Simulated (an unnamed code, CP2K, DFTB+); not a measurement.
# Mg-Ca alloy (0001) slab (64 atoms), the built cell with every atom moved at random

The starting structure: Hcp Mg (a = 3.209 Å, c = 5.211 Å), (0001) slab of 2 repeat layers, 4 x 4 surface cells, 12 Å of vacuum; 26 atoms Ca at random; atoms within 3.13 Å of the bottom held; every coordinate displaced by a Gaussian of 0.05 Å. Then every atom was moved at random, 0.02 Å r.m.s. a Cartesian component.

Calculated values (CP2K 2026.2, GFN1-xTB tight binding (the program's own implementation), diagonalisation; levels smeared at 580 K; periodic xTB differs between programs; its forces lie 81 % r.m.s. from those of plane-wave PBE on this cell; Γ point) for the built cell with every atom moved at random.

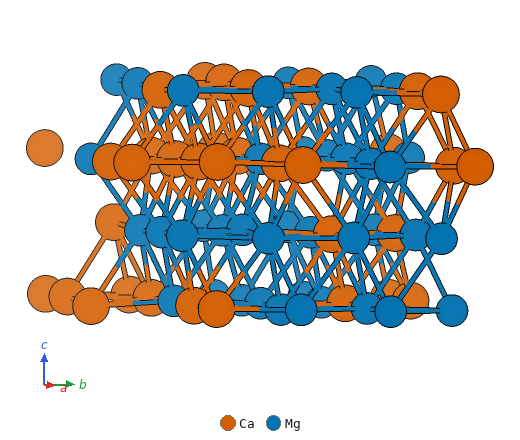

The structure (calcium orange, magnesium blue). Bonds to atoms that aren't drawn are left out. Some periodic images of atoms are drawn too.

Cell vectors (Å):

```
12.836 0.000 0.000
6.418 11.116 0.000
0.000 0.000 19.817
```

Positions (Å):

```
1 Ca 6.532 11.111 6.026
2 Mg 12.794 1.867 8.617
3 Ca 19.230 11.110 11.270
4 Mg 12.921 1.865 13.856
5 Ca 3.257 0.005 6.055
6 Ca 3.164 1.752 8.713
7 Mg 9.682 11.050 11.207
8 Mg 3.255 1.829 13.850
9 Ca 1.581 2.726 6.031
10 Mg 14.402 4.656 8.560
11 Ca 14.379 2.774 11.327
12 Mg 14.511 4.621 13.849
13 Ca 6.390 0.092 5.837
14 Mg 6.441 1.911 8.553
15 Mg 6.499 0.061 11.145
16 Mg 6.459 1.807 13.845
17 Ca 4.891 2.707 6.047
18 Mg 4.753 4.668 8.617
19 Ca 4.789 2.728 11.165
20 Ca 4.879 4.700 13.843
21 Mg 3.192 5.462 6.039
22 Mg 16.024 7.416 8.610
23 Ca 3.207 5.526 11.256
24 Mg 16.087 7.506 13.854
25 Mg 16.012 11.062 5.956
26 Mg 9.559 1.915 8.613
27 Ca 16.092 11.112 11.179
28 Ca 9.658 1.842 13.744
29 Mg 8.080 2.734 6.067
30 Mg 8.015 4.570 8.583
31 Ca 7.995 2.812 11.173
32 Ca 7.982 4.623 13.915
33 Mg 6.534 5.658 5.994
34 Mg 6.348 7.347 8.616
35 Ca 6.505 5.502 11.202
36 Mg 6.529 7.383 13.811
37 Mg 4.833 8.368 6.011
38 Mg 17.743 10.238 8.623
39 Mg 4.853 8.341 11.225
40 Ca 17.767 10.209 13.821
41 Ca 11.254 2.687 6.024
42 Mg 11.205 4.500 8.735
43 Ca 11.170 2.890 11.213
44 Ca 11.214 4.713 13.842
45 Mg 9.674 5.555 6.019
46 Mg 9.629 7.424 8.551
47 Mg 9.609 5.559 11.216
48 Ca 9.561 7.369 13.804
49 Mg 7.994 8.238 5.956
50 Mg 8.033 10.191 8.552
51 Mg 8.074 8.418 11.253
52 Mg 7.940 10.094 13.893
53 Mg 12.813 5.511 5.919
54 Ca 12.839 7.399 8.618
55 Ca 12.875 5.456 11.187
56 Mg 12.944 7.373 13.854
57 Ca 11.235 8.304 6.053
58 Ca 11.234 10.150 8.564
59 Mg 11.315 8.333 11.256
60 Mg 11.315 10.183 13.765
61 Mg 14.520 8.285 6.000
62 Mg 14.421 10.117 8.623
63 Mg 14.567 8.399 11.214
64 Ca 14.387 10.197 13.802
```

**Question.** What force acts on each atom, and what charge does it carry?

Columns: atom, q, fx, fy, fz (forces in eV/Å, q the Mulliken charge in e).

```
1 0.44 -0.863 -0.833 -0.578
2 -0.50 0.197 -0.108 0.144
3 0.69 0.756 -0.258 -0.795
4 -0.64 -0.650 0.047 0.953
5 0.15 -0.397 -0.516 -1.690
6 0.56 -0.287 0.474 -0.056
7 -0.31 -0.274 0.129 -0.261
8 -0.33 0.260 -0.102 0.963
9 0.33 0.308 0.928 -0.723
10 -0.40 -0.136 -0.299 0.308
11 0.61 0.435 -0.521 -0.330
12 -0.52 0.003 0.331 1.205
13 0.34 1.053 -0.925 -0.884
14 -0.41 -0.256 -0.370 0.189
15 -0.33 -0.094 0.051 -0.281
16 -0.71 0.250 0.312 1.169
17 0.37 -0.085 1.550 -0.667
18 -0.36 -0.057 -0.288 0.254
19 0.60 0.185 -0.271 0.342
20 0.41 -0.629 -0.264 1.320
21 -0.28 0.123 -0.030 -1.202
22 -0.12 0.042 0.070 0.212
23 0.65 0.167 0.651 -0.454
24 -0.47 0.042 -0.049 1.179
25 -0.35 0.185 0.012 -1.066
26 -0.23 0.183 -0.236 0.095
27 0.61 -0.309 -0.415 -0.516
28 0.15 0.059 0.016 1.557
29 -0.33 0.034 0.103 -1.354
30 -0.12 0.029 0.158 0.143
31 0.59 -0.047 -0.366 -0.317
32 0.22 0.202 -0.144 1.407
33 -0.20 -0.367 -0.270 -1.140
34 -0.07 0.174 0.122 0.407
35 0.64 -0.197 0.957 -0.543
36 -0.59 -0.448 -0.221 1.573
37 -0.19 -0.062 -0.007 -1.076
38 -0.19 -0.078 0.008 -0.057
39 -0.31 0.123 -0.024 -0.102
40 0.43 -0.292 -0.587 1.285
41 0.54 -0.709 0.485 -0.303
42 -0.27 -0.045 0.430 -0.341
43 0.56 0.200 -0.510 -0.526
44 0.33 0.493 -0.078 1.350
45 -0.25 0.104 -0.120 -0.995
46 -0.20 -0.091 -0.044 0.147
47 -0.50 0.127 -0.164 0.416
48 0.53 0.261 1.003 0.421
49 -0.36 0.188 0.315 -1.063
50 -0.35 -0.030 -0.053 -0.054
51 -0.17 -0.043 0.151 -0.269
52 -0.32 0.443 0.114 1.053
53 -0.45 0.166 0.000 -1.241
54 0.72 0.331 -0.391 0.477
55 0.64 -0.094 1.109 -0.253
56 -0.44 -0.063 -0.022 1.001
57 0.42 0.083 -0.511 -1.518
58 0.63 0.310 0.092 1.126
59 -0.23 0.092 -0.012 -0.259
60 -0.24 -0.135 -0.042 0.949
61 -0.33 -0.276 -0.143 -1.190
62 -0.24 -0.144 0.126 0.030
63 -0.31 -0.309 -0.192 -0.177
64 0.50 -0.141 -0.357 0.608
```

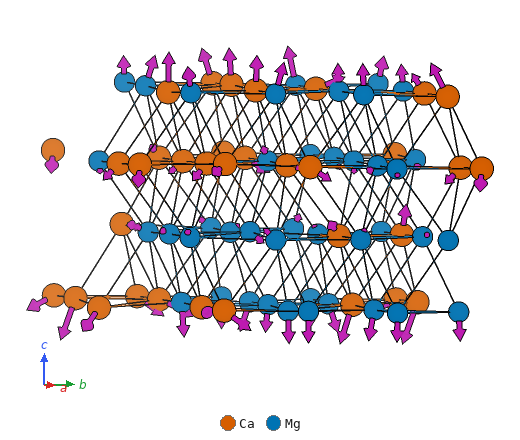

The forces as arrows, the longest 1.81 eV/Å. Bonds to atoms that aren't drawn are left out. Some periodic images of atoms are drawn too.

Only the Γ point is sampled, in a cell whose shortest periodic width is 11 Å.

The r.m.s. force component is 0.580 eV/Å; the longest force, 1.81 eV/Å, acts on Ca5, a held atom.

Measured cost: 12 s on 1 thread of Intel Xeon Platinum 8488C (Sapphire Rapids), shared host (CP2K, single point, GFN1-xTB, Ca13Mg19, 64 atoms, k-mesh 1×1×1).

[Logs are printed without paths, hosts, clocks, repeated set-up lines and the standing remarks that a program may print on its own settings, such as how far it seeks lower states.]

[Hosts, paths, dates, database ids (printed as entryN), source tags and the programs' standing remarks are cut or masked in the printed files.]
